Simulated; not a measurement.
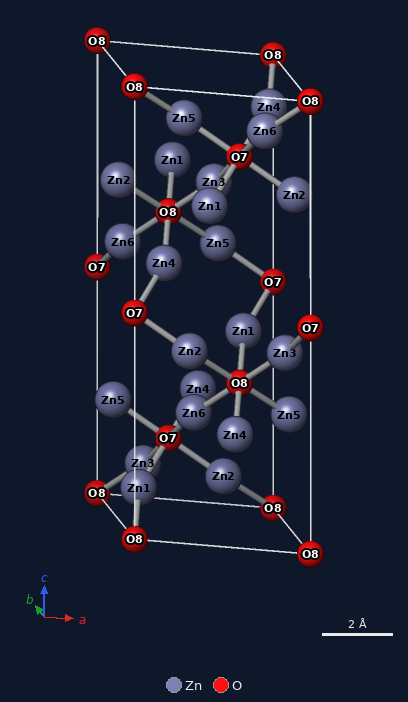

The starting structure (ball-and-stick view of the cell 3 times as large as that of the calculation, set on its symmetry axes, seen slightly off an axis; atoms are numbered from 1 in the order of the input). Near neighbours in the crystal (not all of them lie inside the picture): Zn has 2 O at 1.93 Å; O has 6 Zn at 1.93 Å.

# Geometry relaxation, with input and output: Zn₃O (part 1 of 2)

The run: geometry relaxation of Zn₃O (8 atoms in the cell). Method and program: DFT PBE, scalar-relativistic, plane waves, PAW, no spin polarisation.

The structure was made by swapping elements on the sites of another compound; it need not be a known phase. It belongs to a series of runs on one base structure; here: anti-AlF3 type (R-3c, No. 167). Figures and captions count atoms from 1; the log counts them from 0 in places.

### Output
```
Engine: dft, x86_64-unknown-linux-gnu
Pseudopotentials: kind: paw
Pseudopotential: Zn, paw, valence charge 12, recommended cutoff 420 eV (normal), Zn.paw
Pseudopotential: O, paw, valence charge 6, recommended cutoff 420 eV (normal), O.paw
Functional definition: PBE
  parameter kappa = 0.804
  parameter beta = 0.06672455060314922
  exchange = pbe_x(kappa = kappa, mu = beta*pi^2/3)
  correlation = pbe_c(beta = beta)
Crystal: 8 atoms, lattice volume = 108.815 Å³
Basis set: ecut = 420 eV, 2109 PW (Γ), exchange–correlation on 80×80×80 points (8 copies of the dense FFT grid, shifted against one another)
Bands: 51, of which v1, the nominal top of the filled ones, is band 42 counted from 1 (41 counted from 0)
Symmetry: 12 space group operations
Space group: R-3c (ITA 167), of the structure as read, at distance tolerance 4.8e-5 Å
k-points: 32 of 216
Non-local potential: Zn, projectors of the file, l = 0: 2, l = 1: 2, l = 2: 3, l = 3: 1
Non-local potential: O, projectors of the file, l = 0: 2, l = 1: 2, l = 2: 1
PAW form: soft (Blöchl's): semilocal exchange-correlation on the pseudo side does not see the compensation charge
PAW one-centre angular grid: Zn, 590 points (default); XC on 64 Gauss nodes
PAW one-centre angular grid: O, 110 points (default); XC on 64 Gauss nodes
Initial density: superposition of atomic densities (neutral atoms: chi_scale 0, normalization atom), corrected by the library's trained network
Initial wavefunctions: pseudopotential atomic-orbital guess
Functional: x = pbe(κ = 0.804, μ = 0.2195149727645171), c = pbe(β = 0.06672455060314922)
SCF iter   1: F=—  HF=-21041.197837 eV  |F-HF|=—  |Δ(HF+E_count)|=         —  Δρ=9.63e-3  dr2=1.24e-1  ethr=1.77e-3  ⟨swp⟩=8.4  Hψ=7427  notcnv=0  defer=12
preconditioner: auto → Kerker (q_TF=auto, 2.613 Å⁻¹)  [metal: Δε(μ)=0.005 eV  Ē_g=11.471 eV  σ=0.100 eV  W_gap=0.03  n_scr=26 (ndim 8)  ℏωp=32.6 eV  f_vac=0.000  D(μ)=3.38/eV (n_scr^D=26)]
SCF iter   2: F=—  HF=-21041.173436 eV  |F-HF|=—  |Δ(HF+E_count)|=   2.44e-2  Δρ=3.04e-3  dr2=7.47e-3  ethr=1.48e-4  ⟨swp⟩=2.0  Hψ=3425  notcnv=0  defer=40
SCF iter   3: F=—  HF=-21041.172460 eV  |F-HF|=—  |Δ(HF+E_count)|=   9.77e-4  Δρ=1.68e-3  dr2=4.07e-3  ethr=8.89e-6  ⟨swp⟩=1.0  Hψ=1566  notcnv=0  defer=40
SCF iter   4: F=—  HF=-21041.171915 eV  |F-HF|=—  |Δ(HF+E_count)|=   5.45e-4  Δρ=9.51e-4  dr2=9.49e-4  ethr=4.84e-6  ⟨swp⟩=2.0  Hψ=2809  notcnv=0  defer=40
SCF iter   5: F=—  HF=-21041.171455 eV  |F-HF|=—  |Δ(HF+E_count)|=   4.60e-4  Δρ=3.32e-4  dr2=1.53e-4  ethr=1.13e-6  ⟨swp⟩=2.0  Hψ=2818  notcnv=0  defer=40
SCF iter   6: F=—  HF=-21041.171427 eV  |F-HF|=—  |Δ(HF+E_count)|=   2.73e-5  Δρ=7.02e-5  dr2=6.89e-6  ethr=1.82e-7  ⟨swp⟩=2.7  Hψ=2603  notcnv=0  defer=40
SCF iter   7: F=—  HF=-21041.171419 eV  |F-HF|=—  |Δ(HF+E_count)|=   8.19e-6  Δρ=2.28e-5  dr2=6.45e-7  ethr=8.20e-9  ⟨swp⟩=2.4  Hψ=2891  notcnv=0  defer=40
SCF iter   8: F=-21041.171419 eV  HF=-21041.171419 eV  |F-HF|=6.09e-9  |Δ(HF+E_count)|=   1.50e-7  Δρ=5.64e-6  dr2=3.37e-8  ethr=1.19e-10  ⟨swp⟩=9.3  Hψ=7362  notcnv=0
SCF 1 converged in 8 iterations: F = -21041.171419 eV  dr2 = 3.37e-8
  greatest PAW one-centre occupation: 0.984 electrons in one spin orbital (limit 2), on the Zn atom at site 3 (counted from 0), in its partial waves of l = 2
relax step   1: F+E_penalty+E_count = -21041.17141922 eV  Δ(F+E_penalty+E_count) = +0.000e0 eV  max|allowed force component| = 1.546e0 eV/Å  Δτ_max = 0.0000 Å  P = +27.687 GPa  Ω = 108.815 Å³  (8 SCF iters, dr2 threshold 1.00e-7 eV, accepted)
Crystal: 8 atoms, lattice volume = 117.012 Å³
Basis set: ecut = 420 eV, 2283 PW (Γ), exchange–correlation on 80×80×80 points (8 copies of the dense FFT grid, shifted against one another)
Initial density: handed on by an earlier stage of this run
Initial wavefunctions: those handed on with the density
iter 1 solved again at ethr=1.01e-4 eV; its pass at ethr=3.10e-3 eV (dr2=8.45e-2 eV) is discarded
SCF iter   1: F=—  HF=-21043.186651 eV  |F-HF|=—  |Δ(HF+E_count)|=         —  Δρ=1.33e-2  dr2=8.66e-2  ethr=1.01e-4  ⟨swp⟩=2.4  Hψ=9360  notcnv=0
preconditioner: auto → Kerker (q_TF=auto, 2.582 Å⁻¹)  [metal: Δε(μ)=0.030 eV  Ē_g=11.052 eV  σ=0.100 eV  W_gap=0.17  n_scr=26 (ndim 8)  ℏωp=31.5 eV  f_vac=0.000  D(μ)=2.85/eV (n_scr^D=14)]
SCF iter   2: F=—  HF=-21043.163018 eV  |F-HF|=—  |Δ(HF+E_count)|=   2.36e-2  Δρ=6.02e-3  dr2=2.59e-2  ethr=1.01e-4  ⟨swp⟩=3.0  Hψ=3165  notcnv=0
SCF iter   3: F=—  HF=-21043.156212 eV  |F-HF|=—  |Δ(HF+E_count)|=   6.81e-3  Δρ=2.84e-3  dr2=7.75e-3  ethr=3.08e-5  ⟨swp⟩=2.7  Hψ=2928  notcnv=0
SCF iter   4: F=—  HF=-21043.154483 eV  |F-HF|=—  |Δ(HF+E_count)|=   1.73e-3  Δρ=1.14e-3  dr2=1.99e-3  ethr=9.22e-6  ⟨swp⟩=2.0  Hψ=2735  notcnv=0
SCF iter   5: F=—  HF=-21043.154080 eV  |F-HF|=—  |Δ(HF+E_count)|=   4.04e-4  Δρ=7.02e-4  dr2=8.76e-4  ethr=2.37e-6  ⟨swp⟩=2.0  Hψ=2961  notcnv=0
SCF iter   6: F=—  HF=-21043.153762 eV  |F-HF|=—  |Δ(HF+E_count)|=   3.18e-4  Δρ=1.49e-4  dr2=3.91e-5  ethr=1.04e-6  ⟨swp⟩=2.0  Hψ=2829  notcnv=0
SCF iter   7: F=—  HF=-21043.153768 eV  |F-HF|=—  |Δ(HF+E_count)|=   6.65e-6  Δρ=6.05e-5  dr2=5.98e-6  ethr=4.66e-8  ⟨swp⟩=2.9  Hψ=3060  notcnv=0
SCF iter   8: F=-21043.153768 eV  HF=-21043.153768 eV  |F-HF|=1.46e-9  |Δ(HF+E_count)|=   1.61e-7  Δρ=2.30e-5  dr2=4.96e-7  ethr=9.52e-10  ⟨swp⟩=5.5  Hψ=8333  notcnv=0
SCF 2 converged in 8 iterations: F = -21043.153768 eV  dr2 = 4.96e-7
  greatest PAW one-centre occupation: 0.984 electrons in one spin orbital (limit 2), on the Zn atom at site 5 (counted from 0), in its partial waves of l = 2
relax step   2: F+E_penalty+E_count = -21043.15376828 eV  Δ(F+E_penalty+E_count) = -1.982e0 eV  max|allowed force component| = 1.311e0 eV/Å  Δτ_max = 0.1135 Å  P = +12.772 GPa  Ω = 117.012 Å³  energy of the carried Pulay correction = -1.791e-2 eV  (8 SCF iters, dr2 threshold 8.00e-7 eV, accepted)
Crystal: 8 atoms, lattice volume = 122.248 Å³
Basis set: ecut = 420 eV, 2373 PW (Γ), exchange–correlation on 80×80×80 points (8 copies of the dense FFT grid, shifted against one another)
iter 1 solved again at ethr=2.30e-4 eV; its pass at ethr=3.10e-3 eV (dr2=1.93e-1 eV) is discarded
SCF iter   1: F=—  HF=-21044.872060 eV  |F-HF|=—  |Δ(HF+E_count)|=         —  Δρ=2.07e-2  dr2=1.98e-1  ethr=2.30e-4  ⟨swp⟩=2.0  Hψ=8592  notcnv=0
preconditioner: auto → Kerker (q_TF=auto, 2.563 Å⁻¹)  [metal: Δε(μ)=0.044 eV  Ē_g=10.684 eV  σ=0.100 eV  W_gap=0.24  n_scr=26 (ndim 8)  ℏωp=30.8 eV  f_vac=0.000  D(μ)=2.38/eV (n_scr^D=14)]
SCF iter   2: F=—  HF=-21044.813047 eV  |F-HF|=—  |Δ(HF+E_count)|=   5.90e-2  Δρ=9.83e-3  dr2=4.60e-2  ethr=2.30e-4  ⟨swp⟩=2.4  Hψ=3023  notcnv=0
SCF iter   3: F=—  HF=-21044.803236 eV  |F-HF|=—  |Δ(HF+E_count)|=   9.81e-3  Δρ=4.00e-3  dr2=1.13e-2  ethr=5.48e-5  ⟨swp⟩=2.0  Hψ=3199  notcnv=0
SCF iter   4: F=—  HF=-21044.798350 eV  |F-HF|=—  |Δ(HF+E_count)|=   4.89e-3  Δρ=1.09e-3  dr2=2.92e-3  ethr=1.34e-5  ⟨swp⟩=2.0  Hψ=2907  notcnv=0
SCF iter   5: F=—  HF=-21044.797982 eV  |F-HF|=—  |Δ(HF+E_count)|=   3.69e-4  Δρ=3.02e-4  dr2=2.37e-4  ethr=3.47e-6  ⟨swp⟩=2.0  Hψ=1967  notcnv=0
SCF iter   6: F=—  HF=-21044.797948 eV  |F-HF|=—  |Δ(HF+E_count)|=   3.33e-5  Δρ=1.34e-4  dr2=2.55e-5  ethr=2.82e-7  ⟨swp⟩=2.5  Hψ=2929  notcnv=0
SCF iter   7: F=—  HF=-21044.797943 eV  |F-HF|=—  |Δ(HF+E_count)|=   5.49e-6  Δρ=3.29e-5  dr2=2.18e-6  ethr=3.04e-8  ⟨swp⟩=2.7  Hψ=2835  notcnv=0
SCF iter   8: F=-21044.797943 eV  HF=-21044.797943 eV  |F-HF|=7.94e-9  |Δ(HF+E_count)|=   2.43e-8  Δρ=1.27e-5  dr2=2.24e-7  ethr=9.52e-10  ⟨swp⟩=8.2  Hψ=7500  notcnv=0
SCF 3 converged in 8 iterations: F = -21044.797943 eV  dr2 = 2.24e-7
  greatest PAW one-centre occupation: 0.985 electrons in one spin orbital (limit 2), on the Zn atom at site 5 (counted from 0), in its partial waves of l = 2
relax step   3: F+E_penalty+E_count = -21044.79794292 eV  Δ(F+E_penalty+E_count) = -1.644e0 eV  max|allowed force component| = 9.847e-1 eV/Å  Δτ_max = 0.1951 Å  P = +1.982 GPa  Ω = 122.248 Å³  energy of the carried Pulay correction = -2.869e-2 eV  (8 SCF iters, dr2 threshold 8.00e-7 eV, accepted)
Crystal: 8 atoms, lattice volume = 121.299 Å³
Basis set: ecut = 420 eV, 2361 PW (Γ), exchange–correlation on 80×80×80 points (8 copies of the dense FFT grid, shifted against one another)
iter 1 solved again at ethr=2.16e-4 eV; its pass at ethr=3.10e-3 eV (dr2=1.81e-1 eV) is discarded
SCF iter   1: F=—  HF=-21045.872011 eV  |F-HF|=—  |Δ(HF+E_count)|=         —  Δρ=1.99e-2  dr2=1.84e-1  ethr=2.16e-4  ⟨swp⟩=1.8  Hψ=8286  notcnv=0
preconditioner: auto → Kerker (q_TF=auto, 2.566 Å⁻¹)  [metal: Δε(μ)=0.030 eV  Ē_g=10.512 eV  σ=0.100 eV  W_gap=0.17  n_scr=26 (ndim 8)  ℏωp=30.9 eV  f_vac=0.000  D(μ)=2.98/eV (n_scr^D=14)]
SCF iter   2: F=—  HF=-21045.816552 eV  |F-HF|=—  |Δ(HF+E_count)|=   5.55e-2  Δρ=9.84e-3  dr2=4.46e-2  ethr=2.16e-4  ⟨swp⟩=3.0  Hψ=3146  notcnv=0
SCF iter   3: F=—  HF=-21045.806437 eV  |F-HF|=—  |Δ(HF+E_count)|=   1.01e-2  Δρ=2.30e-3  dr2=2.71e-3  ethr=5.30e-5  ⟨swp⟩=2.0  Hψ=3200  notcnv=0
SCF iter   4: F=—  HF=-21045.805095 eV  |F-HF|=—  |Δ(HF+E_count)|=   1.34e-3  Δρ=9.05e-4  dr2=1.07e-3  ethr=3.22e-6  ⟨swp⟩=2.1  Hψ=2979  notcnv=0
SCF iter   5: F=—  HF=-21045.805100 eV  |F-HF|=—  |Δ(HF+E_count)|=   4.63e-6  Δρ=2.75e-4  dr2=1.40e-4  ethr=1.27e-6  ⟨swp⟩=2.9  Hψ=3346  notcnv=0
SCF iter   6: F=—  HF=-21045.805095 eV  |F-HF|=—  |Δ(HF+E_count)|=   4.70e-6  Δρ=6.61e-5  dr2=6.29e-6  ethr=1.67e-7  ⟨swp⟩=2.9  Hψ=2920  notcnv=0
SCF iter   7: F=-21045.805094 eV  HF=-21045.805094 eV  |F-HF|=1.74e-7  |Δ(HF+E_count)|=   1.21e-6  Δρ=1.39e-5  dr2=3.84e-7  ethr=9.52e-10  ⟨swp⟩=5.0  Hψ=8761  notcnv=0
SCF 4 converged in 7 iterations: F = -21045.805094 eV  dr2 = 3.84e-7
  greatest PAW one-centre occupation: 0.985 electrons in one spin orbital (limit 2), on the Zn atom at site 4 (counted from 0), in its partial waves of l = 2
relax step   4: F+E_penalty+E_count = -21045.80509403 eV  Δ(F+E_penalty+E_count) = -1.007e0 eV  max|allowed force component| = 6.260e-1 eV/Å  Δτ_max = 0.1951 Å  P = -2.831 GPa  Ω = 121.299 Å³  energy of the carried Pulay correction = -2.677e-2 eV  (7 SCF iters, dr2 threshold 8.00e-7 eV, accepted)
Crystal: 8 atoms, lattice volume = 115.499 Å³
Basis set: ecut = 420 eV, 2259 PW (Γ), exchange–correlation on 80×80×80 points (8 copies of the dense FFT grid, shifted against one another)
iter 1 solved again at ethr=2.53e-4 eV; its pass at ethr=3.10e-3 eV (dr2=2.13e-1 eV) is discarded
SCF iter   1: F=—  HF=-21046.496886 eV  |F-HF|=—  |Δ(HF+E_count)|=         —  Δρ=1.92e-2  dr2=2.21e-1  ethr=2.53e-4  ⟨swp⟩=1.6  Hψ=8408  notcnv=0
preconditioner: auto → Kerker (q_TF=auto, 2.587 Å⁻¹)  [metal: Δε(μ)=0.026 eV  Ē_g=10.604 eV  σ=0.100 eV  W_gap=0.15  n_scr=26 (ndim 8)  ℏωp=31.7 eV  f_vac=0.000  D(μ)=2.45/eV (n_scr^D=14)]
SCF iter   2: F=—  HF=-21046.439673 eV  |F-HF|=—  |Δ(HF+E_count)|=   5.72e-2  Δρ=9.99e-3  dr2=6.39e-2  ethr=2.53e-4  ⟨swp⟩=2.8  Hψ=2929  notcnv=0
SCF iter   3: F=—  HF=-21046.423866 eV  |F-HF|=—  |Δ(HF+E_count)|=   1.58e-2  Δρ=1.38e-3  dr2=1.95e-3  ethr=7.61e-5  ⟨swp⟩=2.0  Hψ=3194  notcnv=0
SCF iter   4: F=—  HF=-21046.424341 eV  |F-HF|=—  |Δ(HF+E_count)|=   4.74e-4  Δρ=1.29e-3  dr2=8.54e-4  ethr=2.32e-6  ⟨swp⟩=2.0  Hψ=2912  notcnv=0
SCF iter   5: F=—  HF=-21046.423746 eV  |F-HF|=—  |Δ(HF+E_count)|=   5.95e-4  Δρ=2.50e-4  dr2=7.26e-5  ethr=1.02e-6  ⟨swp⟩=2.0  Hψ=2897  notcnv=0
SCF iter   6: F=—  HF=-21046.423752 eV  |F-HF|=—  |Δ(HF+E_count)|=   6.49e-6  Δρ=4.94e-5  dr2=4.10e-6  ethr=8.65e-8  ⟨swp⟩=2.5  Hψ=2917  notcnv=0
SCF iter   7: F=-21046.423751 eV  HF=-21046.423751 eV  |F-HF|=9.32e-9  |Δ(HF+E_count)|=   6.40e-7  Δρ=1.45e-5  dr2=2.89e-7  ethr=9.52e-10  ⟨swp⟩=7.1  Hψ=8467  notcnv=0
SCF 5 converged in 7 iterations: F = -21046.423751 eV  dr2 = 2.89e-7
relax step   5: F+E_penalty+E_count = -21046.42375137 eV  Δ(F+E_penalty+E_count) = -6.187e-1 eV  max|allowed force component| = 1.066e-1 eV/Å  Δτ_max = 0.1906 Å  P = -3.284 GPa  Ω = 115.499 Å³  energy of the carried Pulay correction = -1.470e-2 eV  (7 SCF iters, dr2 threshold 8.00e-7 eV, accepted)
Crystal: 8 atoms, lattice volume = 111.698 Å³
Basis set: ecut = 420 eV, 2163 PW (Γ), exchange–correlation on 80×80×80 points (8 copies of the dense FFT grid, shifted against one another)
iter 1 solved again at ethr=1.99e-5 eV; its pass at ethr=3.10e-3 eV (dr2=1.67e-2 eV) is discarded
SCF iter   1: F=—  HF=-21046.500848 eV  |F-HF|=—  |Δ(HF+E_count)|=         —  Δρ=3.48e-3  dr2=1.71e-2  ethr=1.99e-5  ⟨swp⟩=2.1  Hψ=8271  notcnv=0
preconditioner: auto → Kerker (q_TF=auto, 2.602 Å⁻¹)  [metal: Δε(μ)=0.071 eV  Ē_g=10.742 eV  σ=0.100 eV  W_gap=0.35  n_scr=26 (ndim 8)  ℏωp=32.2 eV  f_vac=0.000  D(μ)=2.02/eV (n_scr^D=14)]
SCF iter   2: F=—  HF=-21046.497350 eV  |F-HF|=—  |Δ(HF+E_count)|=   3.50e-3  Δρ=1.84e-3  dr2=6.73e-3  ethr=1.99e-5  ⟨swp⟩=1.5  Hψ=2234  notcnv=0
SCF iter   3: F=—  HF=-21046.495769 eV  |F-HF|=—  |Δ(HF+E_count)|=   1.58e-3  Δρ=9.76e-4  dr2=9.69e-4  ethr=8.01e-6  ⟨swp⟩=2.0  Hψ=2855  notcnv=0
SCF iter   4: F=—  HF=-21046.495265 eV  |F-HF|=—  |Δ(HF+E_count)|=   5.04e-4  Δρ=3.89e-4  dr2=1.64e-4  ethr=1.15e-6  ⟨swp⟩=2.0  Hψ=2828  notcnv=0
SCF iter   5: F=—  HF=-21046.495229 eV  |F-HF|=—  |Δ(HF+E_count)|=   3.60e-5  Δρ=7.47e-5  dr2=1.19e-5  ethr=1.95e-7  ⟨swp⟩=2.8  Hψ=2988  notcnv=0
SCF iter   6: F=-21046.495227 eV  HF=-21046.495227 eV  |F-HF|=1.51e-8  |Δ(HF+E_count)|=   2.03e-6  Δρ=2.11e-5  dr2=5.04e-7  ethr=9.52e-10  ⟨swp⟩=4.3  Hψ=8377  notcnv=0
SCF 6 converged in 6 iterations: F = -21046.495227 eV  dr2 = 5.04e-7
relax step   6: F+E_penalty+E_count = -21046.49522679 eV  Δ(F+E_penalty+E_count) = -7.148e-2 eV  max|allowed force component| = 1.541e-2 eV/Å  Δτ_max = 0.0245 Å  P = -0.918 GPa  Ω = 111.698 Å³  energy of the carried Pulay correction = -6.452e-3 eV  (6 SCF iters, dr2 threshold 8.00e-7 eV, accepted)
Crystal: 8 atoms, lattice volume = 110.411 Å³
Basis set: ecut = 420 eV, 2139 PW (Γ), exchange–correlation on 80×80×80 points (8 copies of the dense FFT grid, shifted against one another)
iter 1 solved again at ethr=1.74e-6 eV; its pass at ethr=3.10e-3 eV (dr2=1.46e-3 eV) is discarded
SCF iter   1: F=—  HF=-21046.502500 eV  |F-HF|=—  |Δ(HF+E_count)|=         —  Δρ=1.01e-3  dr2=1.44e-3  ethr=1.74e-6  ⟨swp⟩=2.1  Hψ=7948  notcnv=0
preconditioner: auto → Kerker (q_TF=auto, 2.607 Å⁻¹)  [metal: Δε(μ)=0.081 eV  Ē_g=10.813 eV  σ=0.100 eV  W_gap=0.39  n_scr=26 (ndim 8)  ℏωp=32.4 eV  f_vac=0.000  D(μ)=2.01/eV (n_scr^D=14)]
SCF iter   2: F=—  HF=-21046.502250 eV  |F-HF|=—  |Δ(HF+E_count)|=   2.50e-4  Δρ=5.08e-4  dr2=5.59e-4  ethr=1.72e-6  ⟨swp⟩=1.2  Hψ=1852  notcnv=0
SCF iter   3: F=—  HF=-21046.502128 eV  |F-HF|=—  |Δ(HF+E_count)|=   1.22e-4  Δρ=2.96e-4  dr2=9.10e-5  ethr=6.65e-7  ⟨swp⟩=2.0  Hψ=2644  notcnv=0
SCF iter   4: F=—  HF=-21046.502082 eV  |F-HF|=—  |Δ(HF+E_count)|=   4.51e-5  Δρ=1.13e-4  dr2=1.35e-5  ethr=1.08e-7  ⟨swp⟩=2.0  Hψ=2809  notcnv=0
SCF iter   5: F=—  HF=-21046.502080 eV  |F-HF|=—  |Δ(HF+E_count)|=   2.59e-6  Δρ=2.18e-5  dr2=8.33e-7  ethr=1.60e-8  ⟨swp⟩=3.0  Hψ=2977  notcnv=0
SCF iter   6: F=-21046.502080 eV  HF=-21046.502080 eV  |F-HF|=8.70e-9  |Δ(HF+E_count)|=   1.15e-7  Δρ=6.08e-6  dr2=3.86e-8  ethr=9.52e-10  ⟨swp⟩=5.3  Hψ=6799  notcnv=0
SCF 7 converged in 6 iterations: F = -21046.502080 eV  dr2 = 3.86e-8
  greatest PAW one-centre occupation: 0.985 electrons in one spin orbital (limit 2), on the Zn atom at site 3 (counted from 0), in its partial waves of l = 2
relax step   7: F+E_penalty+E_count = -21046.50207973 eV  Δ(F+E_penalty+E_count) = -6.853e-3 eV  max|allowed force component| = 8.408e-4 eV/Å  Δτ_max = 0.0046 Å  P = -0.005 GPa  Ω = 110.411 Å³  energy of the carried Pulay correction = -3.593e-3 eV  (6 SCF iters, dr2 threshold 8.00e-7 eV, accepted)
Initial wavefunctions: pseudopotential atomic-orbital guess (no wavefunctions were taken with the density)
iter 1 solved again at ethr=4.74e-8 eV; its pass at ethr=3.10e-3 eV (dr2=3.98e-5 eV) is discarded
SCF iter   1: F=—  HF=-21046.504692 eV  |F-HF|=—  |Δ(HF+E_count)|=         —  Δρ=3.72e-4  dr2=4.50e-6  ethr=4.74e-8  ⟨swp⟩=3.1  Hψ=11160  notcnv=0
preconditioner: auto → Kerker (q_TF=auto, 2.607 Å⁻¹)  [metal: Δε(μ)=0.077 eV  Ē_g=10.818 eV  σ=0.100 eV  W_gap=0.38  n_scr=26 (ndim 8)  ℏωp=32.4 eV  f_vac=0.000  D(μ)=2.00/eV (n_scr^D=14)]
SCF iter   2: F=—  HF=-21046.505287 eV  |F-HF|=—  |Δ(HF+E_count)|=   5.95e-4  Δρ=1.92e-4  dr2=1.82e-6  ethr=5.35e-9  ⟨swp⟩=2.0  Hψ=2711  notcnv=0
SCF iter   3: F=—  HF=-21046.505487 eV  |F-HF|=—  |Δ(HF+E_count)|=   1.99e-4  Δρ=3.78e-5  dr2=7.74e-8  ethr=2.17e-9  ⟨swp⟩=2.0  Hψ=2776  notcnv=0
SCF iter   4: F=—  HF=-21046.505494 eV  |F-HF|=—  |Δ(HF+E_count)|=   7.70e-6  Δρ=4.37e-6  dr2=2.32e-8  ethr=9.21e-11  ⟨swp⟩=2.0  Hψ=2976  notcnv=0
iter 5 did not close the SCF: its close was put off for the readings that it lacked (scf_convergence_deferred on its scf_iter line)
SCF iter   5: F=-21046.505494 eV  HF=-21046.505494 eV  |F-HF|=2.04e-10  |Δ(HF+E_count)|=   1.79e-9  Δρ=1.32e-6  dr2=2.24e-9  ethr=2.76e-11  ⟨swp⟩=2.0  Hψ=2781  notcnv=0
SCF iter   6: F=-21046.505494 eV  HF=-21046.505494 eV  |F-HF|=1.33e-9  |Δ(HF+E_count)|=  1.67e-10  Δρ=5.71e-7  dr2=2.04e-10  ethr=2.67e-12  ⟨swp⟩=2.9  Hψ=6559  notcnv=0
SCF 8 converged in 6 iterations: F = -21046.505494 eV  dr2 = 2.04e-10
relax step   8: F+E_penalty+E_count = -21046.50549431 eV  Δ(F+E_penalty+E_count) = -3.415e-3 eV  max|allowed force component| = 4.957e-4 eV/Å  Δτ_max = 0.0000 Å  P = -0.017 GPa  Ω = 110.411 Å³  stress off target by 7.13e-2 GPa  SCF on the basis re-selected at this cell (its energy is not comparable with the rows above)  (6 SCF iters)
```

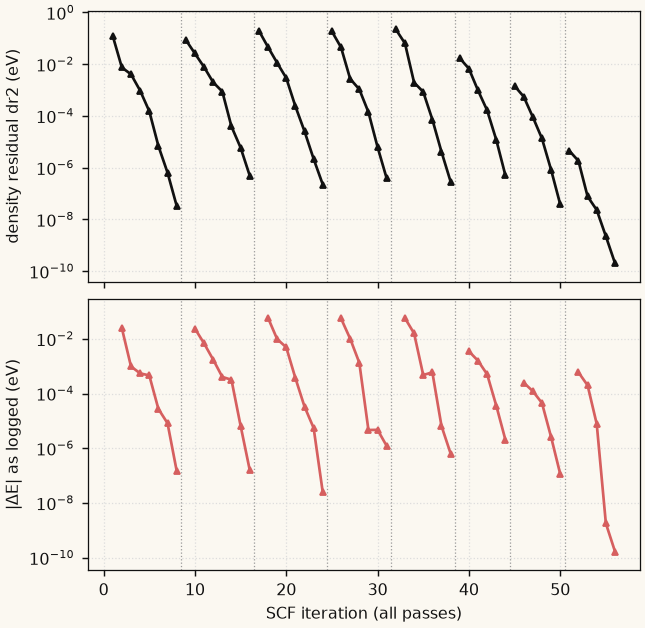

Convergence of the self-consistent field: density residual dr2 and size of the energy change against the SCF iteration. The dotted lines part the SCF passes of the relaxation: geometry steps, rejected trials and re-solves on a re-selected basis. The 8 passes take 6 to 8 iterations each, 56 in all.

Timing: the PBE cell relaxation behind this (8 atoms in its input) took 3 min of wall time on one thread of Intel Xeon Platinum 8259CL (Skylake/Cascade Lake), with a peak memory of 0.5 GiB. Launch command: `dft run input.yaml --threads 1 --pin off --max-ram 2560MiB --backend cpu --events-out ev --progress --plain --runs-dir out`. The host was shared, and the program was a development build.
